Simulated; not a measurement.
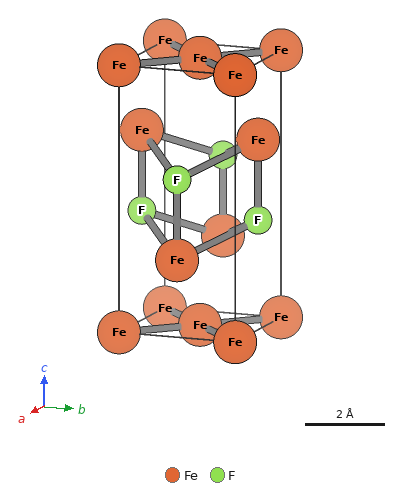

Fig. 1: The starting structure (ball-and-stick view of the cell of the calculation, seen slightly off an axis).

Geometry relaxation of Fe₂F (part 1 of 2)

Fe₂F (P4/nmm, 6 atoms in the cell), computed with DFT PBE, scalar-relativistic, plane waves, PAW.

The structure was made by swapping elements on the sites of another compound; it need not be a known phase. The run did not end well. It belongs to a series of runs on one base structure; here: Cu2Sb type (P4/nmm, No. 129).

**Input file**
```yaml
crystal:
  lattice:
    - [3.2005221136, 0.0, 0.0]
    - [0.0, 3.2005221136, 0.0]
    - [0.0, 0.0, 7.0040119886]
  atoms:
    - { symbol: Fe, position: [0.0, 0.0, 0.0], spin: 2.84 }
    - { symbol: Fe, position: [0.5, 0.5, 0.0], spin: 2.84 }
    - { symbol: Fe, position: [0.0, 0.5, 0.2881484866], spin: 2.84 }
    - { symbol: Fe, position: [0.5, 0.0, 0.7118515134], spin: 2.84 }
    - { symbol: F, position: [0.0, 0.5, 0.5897957914] }
    - { symbol: F, position: [0.5, 0.0, 0.4102042086] }
basis:
  ecutwfc: 420
kpoints:
  mp_grid: { grid: [12, 12, 6] }
hamiltonian:
  xc: pbe
scf:
  occupations: { method: gaussian, width: 0.1 }
output:
  forces: true
  stress: true
  eigenvalues: true
  populations: true
  write_density: true
  write_potential: true
  elf: true
  volumetric_format: npy
magnetization:
  spin_polarized: true
relax:
  adjacent_minimum: "off"
  f_tol: 0.01
  max_steps: 80
  cell: { stress_tol: 0.05 }
```

Command:
```bash
dft run input.yaml --threads 1 --pin off --max-ram 2560MiB --backend cpu --events-out ev --progress --plain --runs-dir out
```

**Output**
```
Engine: dft, x86_64-unknown-linux-gnu
Pseudopotentials: kind: paw
Pseudopotential: Fe, paw, valence charge 16, recommended cutoff 420 eV (normal), Fe.paw
Pseudopotential: F, paw, valence charge 7, recommended cutoff 420 eV (normal), F.paw
Functional definition: PBE
  parameter kappa = 0.804
  parameter beta = 0.06672455060314922
  exchange = pbe_x(kappa = kappa, mu = beta*pi^2/3)
  correlation = pbe_c(beta = beta)
Crystal: 6 atoms, lattice volume = 71.744 Å³
Basis set: ecut = 420 eV, 1407 PW (Γ), exchange–correlation on 48×48×96 points (8 copies of the dense FFT grid, shifted against one another)
Bands: 54, of which v1, the nominal top of the filled ones, is band 39 counted from 1 (38 counted from 0)
Symmetry: 16 space group operations
Space group: P4/nmm (ITA 129), of the structure as read, at distance tolerance 4.2e-5 Å
Magnetic group: BNS 129.411 (UNI 1071), of the structure as read, at distance tolerance 4.2e-5 Å
k-points: 112 of 864
Non-local potential: Fe, projectors of the file, l = 0: 3, l = 1: 2, l = 2: 3, l = 3: 1
Non-local potential: F, projectors of the file, l = 0: 2, l = 1: 2, l = 2: 1
PAW form: soft (Blöchl's): semilocal exchange-correlation on the pseudo side does not see the compensation charge
PAW one-centre angular grid: Fe, 590 points (default); XC on 64 Gauss nodes
PAW one-centre angular grid: F, 110 points (default); XC on 64 Gauss nodes
Initial density: superposition of atomic densities (chi_scale 0.1, normalization cell, long waves of neutral atoms (reshape's long-wave potential 4.22 eV rms, cloud 1.89 Å wide))
Starting moments: Σ|m| = 11.36 μB on 4 of 6 sites
Initial wavefunctions: pseudopotential atomic-orbital guess
Functional: x = pbe(κ = 0.804, μ = 0.2195149727645171), c = pbe(β = 0.06672455060314922)
SCF iter   1: F=—  HF=-19558.817364 eV  |F-HF|=—  |Δ(HF+E_count)|=         —  Δρ=3.31e-1 (↑3.07e-1 ↓3.31e-1)  dr2=5.79e2  dr2_m=1.42e0  M=8.190 μB ∫|m|=8.796 μB  β_m=0.30  ethr=3.10e-3  ⟨swp⟩=6.9  Hψ=47873  notcnv=0  defer=55
Mixer restart at iter 1: flushing history
preconditioner: auto → Kerker (q_TF=auto, 2.767 Å⁻¹)  [metal: Δε(μ)=0.002 eV  Ē_g=9.169 eV  σ=0.100 eV  W_gap=0.01  n_scr=26 (ndim 8)  ℏωp=29.7 eV  f_vac=0.007  D(μ)=6.46/eV (n_scr^D=76)]
spin=Collinear: Kerker preconditioning applied to the charge; magnetization (m = ρ↑ − ρ↓) channel mixes plain (no charge-response kernel on spin).
SCF iter   2: F=—  HF=-19540.450790 eV  |F-HF|=—  |Δ(HF+E_count)|=    1.84e1  Δρ=8.96e-2 (↑6.80e-2 ↓8.96e-2)  dr2=2.50e1  dr2_m=1.34e0  M=10.717 μB ∫|m|=10.897 μB  β_m=0.29  ethr=3.10e-3  ⟨swp⟩=4.0  Hψ=33965  notcnv=0  defer=1319
SCF iter   3: F=—  HF=-19539.059394 eV  |F-HF|=—  |Δ(HF+E_count)|=    1.39e0  Δρ=6.24e-2 (↑4.61e-2 ↓6.24e-2)  dr2=2.23e1  dr2_m=1.08e0  M=10.916 μB ∫|m|=11.149 μB  β_m=0.40  ethr=3.10e-3  ⟨swp⟩=3.0  Hψ=22265  notcnv=0  defer=1181
SCF iter   4: F=—  HF=-19536.961514 eV  |F-HF|=—  |Δ(HF+E_count)|=    2.10e0  Δρ=3.00e-2 (↑3.00e-2 ↓2.39e-2)  dr2=7.80e0  dr2_m=2.20e-1  M=11.294 μB ∫|m|=11.717 μB  β_m=0.48  ethr=3.10e-3  ⟨swp⟩=2.9  Hψ=21545  notcnv=0  defer=1128
SCF iter   5: F=—  HF=-19535.350238 eV  |F-HF|=—  |Δ(HF+E_count)|=    1.61e0  Δρ=2.43e-2 (↑2.43e-2 ↓2.31e-2)  dr2=2.29e0  dr2_m=1.62e-1  M=11.208 μB ∫|m|=11.749 μB  β_m=0.63  ethr=3.10e-3  ⟨swp⟩=3.3  Hψ=20941  notcnv=0  defer=1059
SCF iter   6: F=—  HF=-19535.636464 eV  |F-HF|=—  |Δ(HF+E_count)|=   2.86e-1  Δρ=2.32e-2 (↑1.94e-2 ↓2.32e-2)  dr2=1.29e0  dr2_m=8.18e-2  M=11.014 μB ∫|m|=11.521 μB  β_m=0.76  ethr=2.93e-3  ⟨swp⟩=2.0  Hψ=15843  notcnv=0  defer=1048
SCF iter   7: F=—  HF=-19535.870875 eV  |F-HF|=—  |Δ(HF+E_count)|=         —  Δρ=1.25e-2 (↑1.25e-2 ↓1.01e-2)  dr2=6.89e-1  dr2_m=1.37e-2  M=11.052 μB ∫|m|=11.515 μB  β_m=0.76  ethr=1.66e-3  ⟨swp⟩=3.0  Hψ=19606  notcnv=0  defer=1048
Mixer restart at iter 7: flushing history
SCF iter   8: F=—  HF=-19535.825354 eV  |F-HF|=—  |Δ(HF+E_count)|=   4.55e-2  Δρ=1.40e-2 (↑1.40e-2 ↓8.20e-3)  dr2=2.82e-1  dr2_m=2.10e-2  M=10.828 μB ∫|m|=11.293 μB  β_m=0.62  ethr=8.83e-4  ⟨swp⟩=2.9  Hψ=20411  notcnv=0  defer=1053
SCF iter   9: F=—  HF=-19535.778652 eV  |F-HF|=—  |Δ(HF+E_count)|=         —  Δρ=6.24e-3 (↑6.24e-3 ↓4.30e-3)  dr2=2.61e-1  dr2_m=3.21e-3  M=11.008 μB ∫|m|=11.475 μB  β_m=0.62  ethr=3.62e-4  ⟨swp⟩=2.3  Hψ=18176  notcnv=0  defer=1053
Mixer restart at iter 9: flushing history
SCF iter  10: F=—  HF=-19535.759850 eV  |F-HF|=—  |Δ(HF+E_count)|=   1.88e-2  Δρ=4.36e-3 (↑4.36e-3 ↓3.21e-3)  dr2=1.13e-1  dr2_m=1.88e-3  M=10.926 μB ∫|m|=11.392 μB  β_m=0.62  ethr=3.35e-4  ⟨swp⟩=2.0  Hψ=16149  notcnv=0  defer=1057
SCF iter  11: F=—  HF=-19535.750134 eV  |F-HF|=—  |Δ(HF+E_count)|=   9.72e-3  Δρ=3.82e-3 (↑3.82e-3 ↓2.43e-3)  dr2=1.07e-1  dr2_m=1.24e-3  M=10.986 μB ∫|m|=11.453 μB  β_m=0.24  ethr=1.45e-4  ⟨swp⟩=2.1  Hψ=17025  notcnv=0  defer=1052
SCF iter  12: F=—  HF=-19535.738680 eV  |F-HF|=—  |Δ(HF+E_count)|=   1.15e-2  Δρ=1.55e-3 (↑1.34e-3 ↓1.55e-3)  dr2=3.49e-2  dr2_m=2.43e-4  M=10.954 μB ∫|m|=11.419 μB  β_m=0.68  ethr=1.37e-4  ⟨swp⟩=2.0  Hψ=13715  notcnv=0  defer=1057
SCF iter  13: F=—  HF=-19535.734078 eV  |F-HF|=—  |Δ(HF+E_count)|=   4.60e-3  Δρ=1.37e-3 (↑6.51e-4 ↓1.37e-3)  dr2=2.70e-3  dr2_m=3.17e-4  M=10.932 μB ∫|m|=11.395 μB  β_m=0.84  ethr=4.48e-5  ⟨swp⟩=2.0  Hψ=20273  notcnv=0  defer=1050
SCF iter  14: F=—  HF=-19535.734172 eV  |F-HF|=—  |Δ(HF+E_count)|=   9.39e-5  Δρ=6.93e-4 (↑6.93e-4 ↓3.19e-4)  dr2=4.55e-4  dr2_m=7.02e-5  M=10.945 μB ∫|m|=11.408 μB  β_m=0.81  ethr=3.47e-6  ⟨swp⟩=1.9  Hψ=15210  notcnv=0  defer=1050
SCF iter  15: F=—  HF=-19535.734184 eV  |F-HF|=—  |Δ(HF+E_count)|=   1.28e-5  Δρ=5.45e-4 (↑3.36e-4 ↓5.45e-4)  dr2=4.10e-4  dr2_m=1.33e-5  M=10.949 μB ∫|m|=11.412 μB  β_m=0.68  ethr=5.83e-7  ⟨swp⟩=2.0  Hψ=19846  notcnv=0  defer=1050
SCF iter  16: F=—  HF=-19535.734168 eV  |F-HF|=—  |Δ(HF+E_count)|=   1.63e-5  Δρ=2.02e-4 (↑1.75e-4 ↓2.02e-4)  dr2=6.96e-5  dr2_m=6.29e-6  M=10.949 μB ∫|m|=11.411 μB  β_m=0.84  ethr=5.26e-7  ⟨swp⟩=2.0  Hψ=13861  notcnv=0  defer=1050
SCF iter  17: F=—  HF=-19535.734454 eV  |F-HF|=—  |Δ(HF+E_count)|=   2.86e-4  Δρ=4.35e-5 (↑3.46e-5 ↓4.35e-5)  dr2=3.40e-6  dr2_m=7.17e-8  M=10.947 μB ∫|m|=11.410 μB  β_m=0.90  ethr=8.92e-8  ⟨swp⟩=2.0  Hψ=17715  notcnv=0  defer=1050
SCF iter  18: F=—  HF=-19535.734455 eV  |F-HF|=—  |Δ(HF+E_count)|=   1.23e-6  Δρ=1.42e-5 (↑1.42e-5 ↓1.23e-5)  dr2=5.09e-7  dr2_m=9.88e-9  M=10.948 μB ∫|m|=11.410 μB  β_m=0.95  ethr=4.36e-9  ⟨swp⟩=2.0  Hψ=15112  notcnv=0  defer=1050
SCF iter  19: F=—  HF=-19535.734455 eV  |F-HF|=—  |Δ(HF+E_count)|=   3.62e-8  Δρ=1.35e-5 (↑1.08e-5 ↓1.35e-5)  dr2=5.10e-7  dr2_m=1.39e-8  M=10.948 μB ∫|m|=11.411 μB  β_m=0.91  ethr=6.52e-10  ⟨swp⟩=2.0  Hψ=16363  notcnv=0  defer=1050
SCF iter  20: F=—  HF=-19535.734455 eV  |F-HF|=—  |Δ(HF+E_count)|=  6.15e-10  Δρ=5.58e-6 (↑5.58e-6 ↓2.49e-6)  dr2=1.61e-8  dr2_m=6.31e-9  M=10.948 μB ∫|m|=11.410 μB  β_m=0.86  ethr=6.52e-10  ⟨swp⟩=2.3  Hψ=15179  notcnv=0  defer=1050
SCF iter  21: F=-19535.734455 eV  HF=-19535.734455 eV  |F-HF|=2.85e-9  |Δ(HF+E_count)|=   2.60e-9  Δρ=1.31e-6 (↑1.31e-6 ↓1.02e-6)  dr2=3.54e-9  dr2_m=1.58e-10  M=10.948 μB ∫|m|=11.410 μB  ethr=2.06e-11  ⟨swp⟩=11.8  Hψ=78358  notcnv=0
SCF 1 converged in 21 iterations: F = -19535.734455 eV  dr2 = 3.54e-9
  greatest PAW one-centre occupation: 1.004 electrons in one spin orbital (limit 2), on the Fe atom at site 3 (counted from 0), in its partial waves of l = 1
relax step   1: F+E_penalty+E_count = -19535.73445510 eV  Δ(F+E_penalty+E_count) = +0.000e0 eV  max|allowed force component| = 4.516e-2 eV/Å  Δτ_max = 0.0000 Å  P = +0.485 GPa  Ω = 71.744 Å³  (21 SCF iters, dr2 threshold 1.00e-7 eV, accepted)
Crystal: 6 atoms, lattice volume = 71.948 Å³
Initial density: handed on by an earlier stage of this run
Starting moments: Σ|m| = 11.36 μB on 4 of 6 sites; this step starts from the density that it was given
Initial wavefunctions: those handed on with the density
iter 1 solved again at ethr=2.08e-6 eV; its pass at ethr=3.10e-3 eV (dr2=1.62e-3 eV) is discarded
SCF iter   1: F=—  HF=-19535.734851 eV  |F-HF|=—  |Δ(HF+E_count)|=         —  Δρ=8.93e-4 (↑7.59e-4 ↓8.93e-4)  dr2=1.64e-3  dr2_m=2.31e-4  M=10.964 μB ∫|m|=11.429 μB  β_m=0.65  ethr=2.08e-6  ⟨swp⟩=2.9  Hψ=48311  notcnv=0
preconditioner: auto → none  [metal: Δε(μ)=0.010 eV  Ē_g=10.175 eV  σ=0.100 eV  W_gap=0.06  n_scr=8 (ndim 8)  ℏωp=29.7 eV  f_vac=0.008  D(μ)=4.50/eV (n_scr^D=54)]
SCF iter   2: F=—  HF=-19535.734815 eV  |F-HF|=—  |Δ(HF+E_count)|=   3.53e-5  Δρ=8.22e-4 (↑7.31e-4 ↓8.22e-4)  dr2=2.72e-3  dr2_m=8.63e-5  M=10.972 μB ∫|m|=11.438 μB  β_m=0.33  ethr=2.08e-6  ⟨swp⟩=2.0  Hψ=17238  notcnv=0
SCF iter   3: F=—  HF=-19535.734481 eV  |F-HF|=—  |Δ(HF+E_count)|=   3.34e-4  Δρ=3.40e-4 (↑2.46e-4 ↓3.40e-4)  dr2=4.06e-5  dr2_m=4.14e-5  M=10.967 μB ∫|m|=11.432 μB  β_m=0.42  ethr=2.08e-6  ⟨swp⟩=2.0  Hψ=16246  notcnv=0
SCF iter   4: F=—  HF=-19535.734508 eV  |F-HF|=—  |Δ(HF+E_count)|=   2.75e-5  Δρ=2.18e-4 (↑2.18e-4 ↓1.55e-4)  dr2=3.93e-6  dr2_m=2.10e-5  M=10.970 μB ∫|m|=11.435 μB  β_m=0.47  ethr=5.21e-8  ⟨swp⟩=2.0  Hψ=16988  notcnv=0
SCF iter   5: F=—  HF=-19535.734523 eV  |F-HF|=—  |Δ(HF+E_count)|=   1.42e-5  Δρ=7.47e-5 (↑2.76e-5 ↓7.47e-5)  dr2=2.86e-6  dr2_m=1.20e-6  M=10.971 μB ∫|m|=11.436 μB  β_m=0.53  ethr=5.04e-9  ⟨swp⟩=2.0  Hψ=18339  notcnv=0
SCF iter   6: F=—  HF=-19535.734528 eV  |F-HF|=—  |Δ(HF+E_count)|=   5.70e-6  Δρ=4.16e-5 (↑4.16e-5 ↓2.75e-5)  dr2=3.38e-7  dr2_m=6.58e-7  M=10.972 μB ∫|m|=11.437 μB  β_m=0.55  ethr=3.67e-9  ⟨swp⟩=2.0  Hψ=19832  notcnv=0
SCF iter   7: F=—  HF=-19535.734530 eV  |F-HF|=—  |Δ(HF+E_count)|=   1.34e-6  Δρ=1.99e-5 (↑1.18e-5 ↓1.99e-5)  dr2=1.81e-7  dr2_m=8.15e-8  M=10.973 μB ∫|m|=11.438 μB  β_m=0.67  ethr=4.33e-10  ⟨swp⟩=2.0  Hψ=18223  notcnv=0
SCF iter   8: F=—  HF=-19535.734530 eV  |F-HF|=—  |Δ(HF+E_count)|=   4.81e-7  Δρ=9.69e-6 (↑9.69e-6 ↓4.55e-6)  dr2=6.70e-8  dr2_m=1.83e-8  M=10.973 μB ∫|m|=11.438 μB  β_m=0.62  ethr=2.32e-10  ⟨swp⟩=2.0  Hψ=19790  notcnv=0
SCF iter   9: F=-19535.734530 eV  HF=-19535.734530 eV  |F-HF|=3.69e-7  |Δ(HF+E_count)|=   2.17e-8  Δρ=1.14e-5 (↑8.77e-6 ↓1.14e-5)  dr2=3.81e-7  dr2_m=1.26e-8  M=10.973 μB ∫|m|=11.438 μB  ethr=8.59e-11  ⟨swp⟩=5.2  Hψ=64306  notcnv=0
the search or the solves at the SCF's close seem to have found levels that the self-consistency loop had missed (the run counts 1). By its estimate they hold under 1e-12 electrons; where the run keeps them, the occupations were computed again with them
SCF 2 converged in 9 iterations: F = -19535.734530 eV  dr2 = 3.81e-7
relax step   2: F+E_penalty+E_count = -19535.73452987 eV  Δ(F+E_penalty+E_count) = -7.477e-5 eV  max|allowed force component| = 3.765e-2 eV/Å  Δτ_max = 0.0042 Å  P = +0.161 GPa  Ω = 71.948 Å³  energy of the carried Pulay correction = -5.349e-4 eV  (9 SCF iters, dr2 threshold 6.00e-7 eV, accepted)
```

The PBE cell relaxation behind this (6 atoms in its input) was stopped at its time limit after 8.1 min of wall time on one thread of Intel Xeon Platinum 8259CL (Skylake/Cascade Lake), with a peak memory of 0.87 GiB. The host was shared, so the time is rough. The program was a development build.
